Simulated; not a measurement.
## Electronic structure of C$_{3}$H$_{8}$Cl$_{2}$Ge (SMILES C[CH](C)[GeH]([Cl])[Cl]) in real space

```yaml
atoms:
  - { symbol: C, position_ang: [0.7650, -1.5916, 0.5570] }
  - { symbol: C, position_ang: [0.3270, -1.5207, 2.0279] }
  - { symbol: C, position_ang: [1.5060, -1.3356, 2.9913] }
  - { symbol: Cl, position_ang: [-0.1289, 1.8570, 1.8939] }
  - { symbol: Cl, position_ang: [-1.7808, -0.1178, 4.3123] }
  - { symbol: Ge, position_ang: [-1.0346, -0.1043, 2.2542] }
  - { symbol: H, position_ang: [1.2741, -0.6720, 0.2474] }
  - { symbol: H, position_ang: [1.4688, -2.4221, 0.4165] }
  - { symbol: H, position_ang: [-0.0796, -1.7577, -0.1221] }
  - { symbol: H, position_ang: [-0.2174, -2.4383, 2.2908] }
  - { symbol: H, position_ang: [2.2157, -2.1651, 2.8763] }
  - { symbol: H, position_ang: [1.1798, -1.3147, 4.0361] }
  - { symbol: H, position_ang: [2.0456, -0.4048, 2.7847] }
  - { symbol: H, position_ang: [-2.2795, -0.1758, 1.3418] }
```

Geometry: B3LYP/6-31G*.

The calculation used isolated molecule in a Gaussian basis; Kohn-Sham density functional theory, functional PBE0.

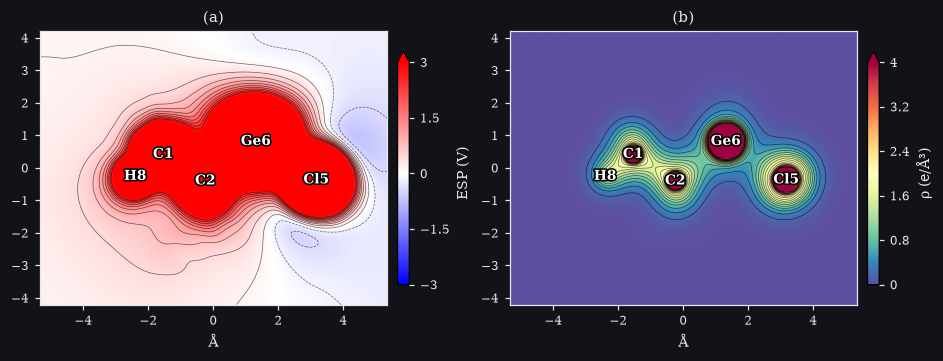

Figure 1. (a) molecular electrostatic potential; (b) total electron density on the plane of atoms C2, Ge6 and Cl5.

Q: Describe what can be read from this map.

A: Atoms in the plane: C, Cl, Ge and H.
C–C (1.54 Å): the density is about 1.6 e/Å³ at the midpoint.
C–Ge (1.98 Å): ρ is about 0.88 e/Å³ halfway.
Ge–Cl (2.19 Å): ρ at the midpoint is about 0.69 e/Å³.
C–H (1.10 Å): ρ is about 1.9 e/Å³ halfway.
In this plane, outside the dense part of the molecule, the potential is most negative (−0.7 V) near Cl5.

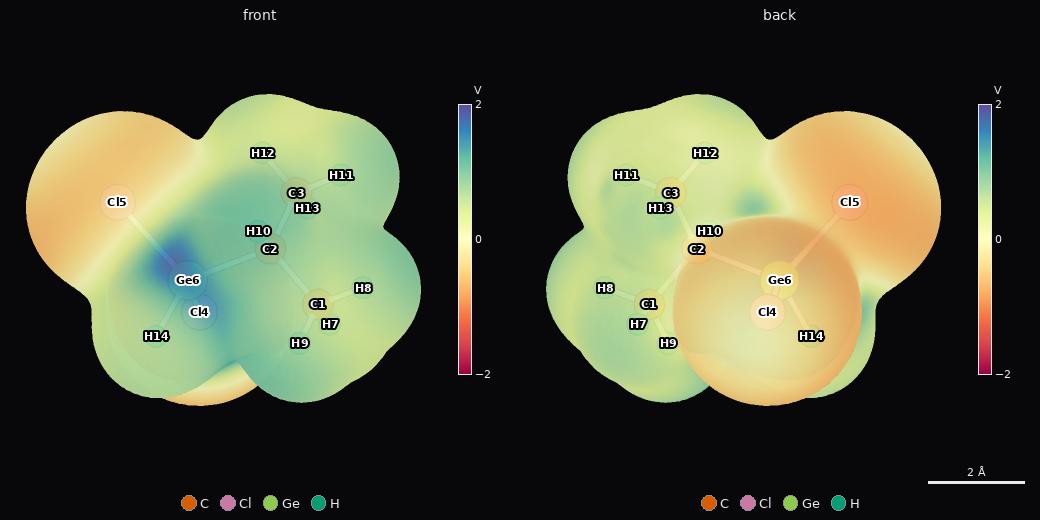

Figure 2. The molecular electrostatic potential painted on the density surface at 0.002 e/bohr³, seen from the front and from behind; the colour scale runs from red (negative) to blue (positive).

Q: Describe the electrostatic potential map.

A: The most negative region (about −0.8 V) lies over Cl4 and Cl5, the most positive (about +1.7 V) over Ge6.

Q: How polar is the molecule by this calculation?

A: Its dipole moment is 3.32 D.

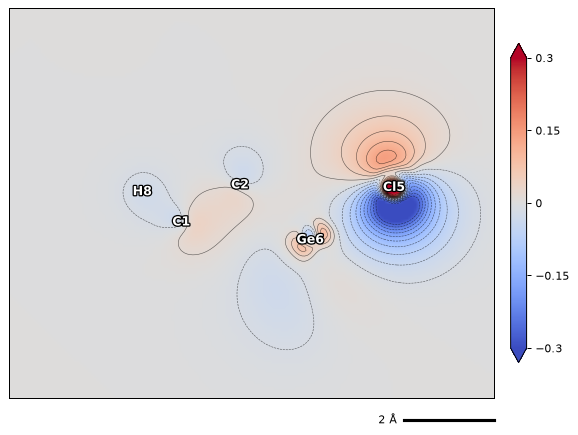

Figure 3. The HOMO−1 on the plane of atoms C1, C2 and Ge6 (values in Å⁻³ᐟ²; the overall sign is arbitrary).

Q: Where does this orbital lie, and at what energy?

A: Its weight (Hirshfeld) is mainly on Cl5 (about 45 %) and Cl4 (about 45 %); largely a combination of lone pairs on Cl5 and Cl4. Its energy is −8.99 eV.

The run behind this (14 atoms in its input) took 22 s on 2 threads of Intel Xeon Platinum 8259CL (Skylake/Cascade Lake). Launch command: `dft run input.yaml --threads 2 --pin off --max-ram 4350MiB --events-out events.jsonl --progress --plain --runs-dir runs`. The host was shared, so the time is rough. The program was a development build.
